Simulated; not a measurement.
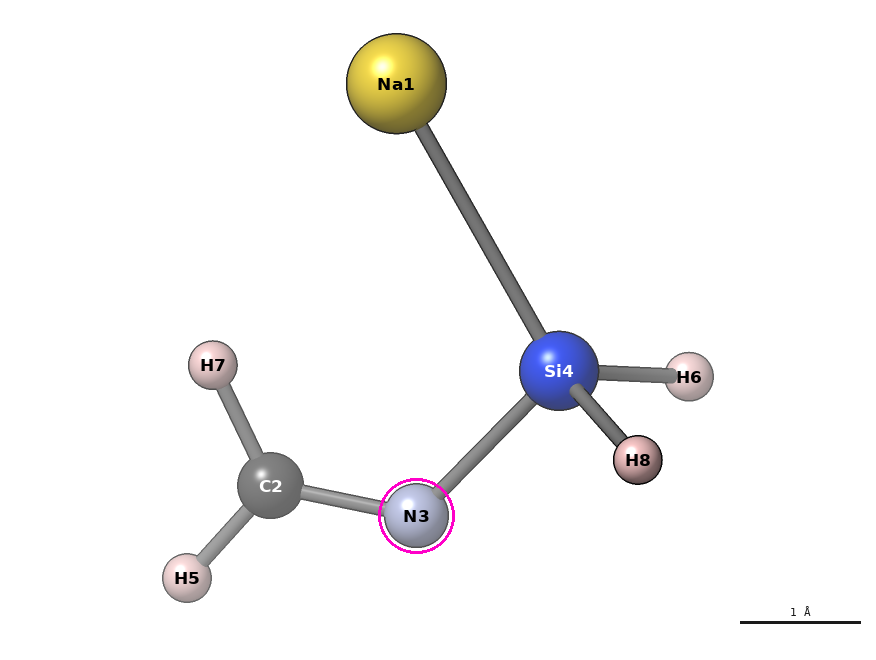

Orthographic view. Atoms fade into the background with distance from the viewer. The computed structure is the end point of a PBE-D4/def2-SVP optimisation. No frequency run is at hand to confirm it as a minimum.

> Which atoms are bonded to the circled atom?

The circled atom is N3; it is bonded to C2, Si4.

> Which two atoms are farthest apart in space?

Na1 and H5, 4.82 Å.

> Which atom is nearest the viewer?

H8, 1.5 Å in front of the mean position.

> Of Si4 and H6, which is nearer the viewer?

Si4; the bond to H6 points away from the viewer, so it looks shorter than its 1.52 Å.

Run time: the run behind this (8 atoms in its input) took 29 s on 2 threads of Intel Xeon 6975P-C. The host was shared, and the program was a development build.
